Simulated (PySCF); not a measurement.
**C5H11NSi (SMILES C=C/C(C)=N\C[SiH3]): density, localisation and related maps**

```xyz
18

C    -1.6922    1.9623    0.0834
C    -0.7936    1.0865   -0.3525
C    -0.7791   -0.3423   -0.0342
C    -1.9477   -0.9076    0.7223
N     0.1392   -1.1674   -0.3380
C     1.3395   -0.8460   -1.0196
Si    2.6733   -0.3350    0.2586
H    -2.5119    1.6854    0.7238
H    -1.6333    3.0050   -0.1830
H     0.0119    1.4396   -0.9834
H    -2.8761   -0.7176    0.1869
H    -1.8112   -1.9788    0.8355
H    -2.0164   -0.4522    1.7087
H     1.6671   -1.7585   -1.5252
H     1.2399   -0.0610   -1.7807
H     3.9327   -0.1497   -0.4667
H     2.7931   -1.3807    1.2700
H     2.2561    0.9243    0.8823
```

Geometry: GFN2-xTB.

Theory: PBE0/pcSseg-1, SCF density, gas phase, non-relativistic (PySCF 2.14.0).

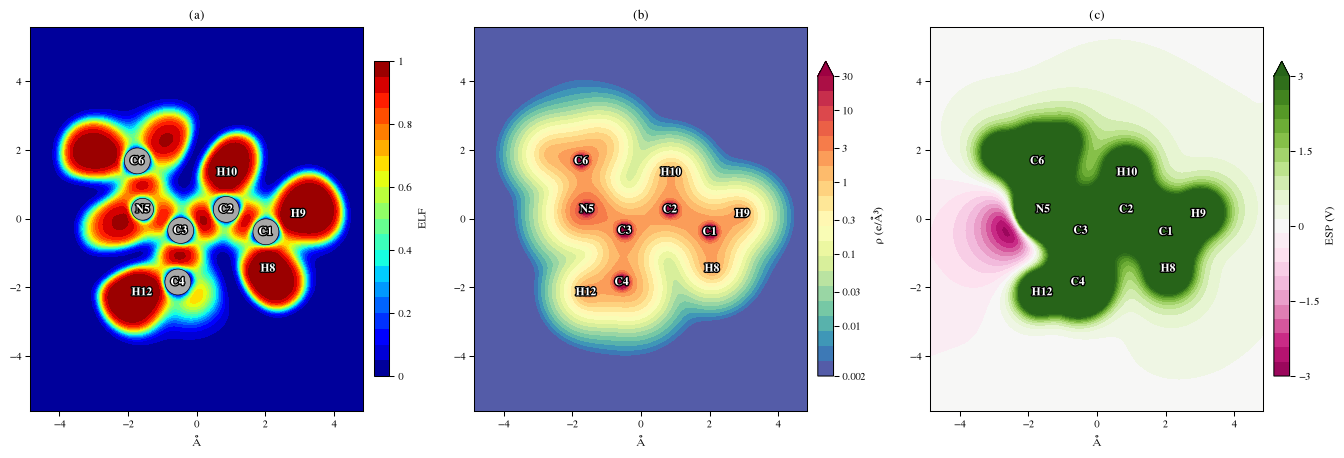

Figure 1. (a) electron localisation function; (b) electron density; (c) molecular electrostatic potential on the plane of atoms C3, C4 and H12. Grey discs cover the atomic cores in the ELF map.

### What do the fields say about this system?

- The section cuts through C, N and H sites.
- C–N (1.27 Å): the density is about 2.8 e/Å³ at the midpoint; the ELF peaks at about 0.90 between the atoms: a short, multiple covalent bond.
- C–C (1.33 Å): ρ is about 2.3 e/Å³ halfway; the ELF peaks at about 0.95 between the atoms: a short, multiple covalent bond.
- C–H (1.08 Å): ρ is about 2 e/Å³ halfway; the ELF climbs to about 1 towards the hydrogen, as it does in any bond to H: a covalent bond by its length.
- C–N (1.42 Å): the density is about 2 e/Å³ at the midpoint; the ELF peaks at about 0.90 between the atoms; localised, covalent bonding.
- C–C (1.46 Å): ρ at the midpoint is about 1.8 e/Å³; the ELF peaks at about 0.95 between the atoms, as expected for a covalent bond.
- The ELF also peaks beside N5, away from the bonds: lone-pair regions.
- In this plane, outside the dense part of the molecule, the potential is most negative (−2.8 V) near N5.

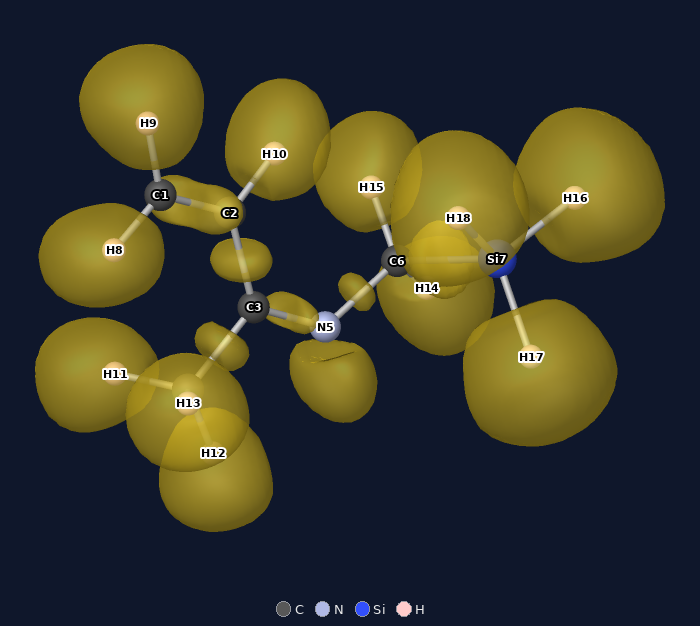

Figure 2. Isosurface of the electron localisation function at 0.85 (yellow), seen at a tilt. Core shells and regions of very low density are left out.

### Identify the bonds, lone pairs and shells in this picture.

At this value the surface marks out three regions between bonded C–C atoms (shared pairs), two regions between bonded C–N atoms (shared pairs), one region between bonded C–Si atoms (shared pairs), eleven regions around hydrogen nuclei and one lobe on N, pointing away from the bonds (lone pairs).

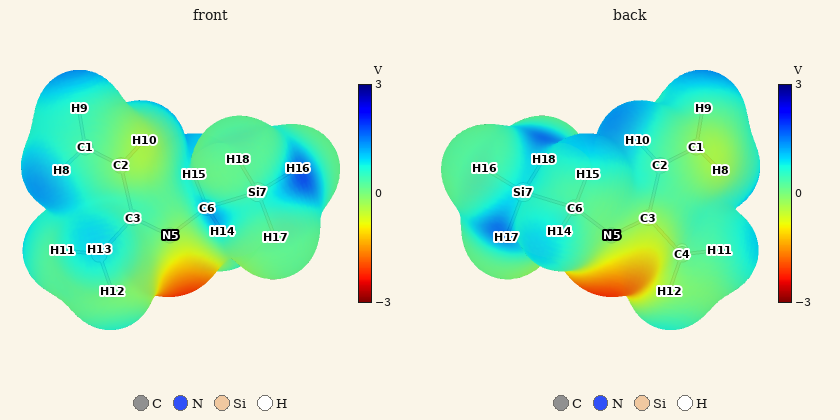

Figure 3. The molecular electrostatic potential painted on the density surface at 0.004 e/bohr³, seen from the front and from behind; red is negative and blue positive.

### Describe the electrostatic potential map.

The most negative region (about −2.1 V) lies over N5, the most positive (about +1.7 V) over Si7. N5 is a likely acceptor of a hydrogen bond.

The PBE0/pcSseg-1 NMR shielding run behind this (18 atoms in its input) took 32 s (wall time) on one thread of Arm Neoverse V2, with a peak memory of 0.82 GiB. The host was shared with other jobs, which can slow a run.
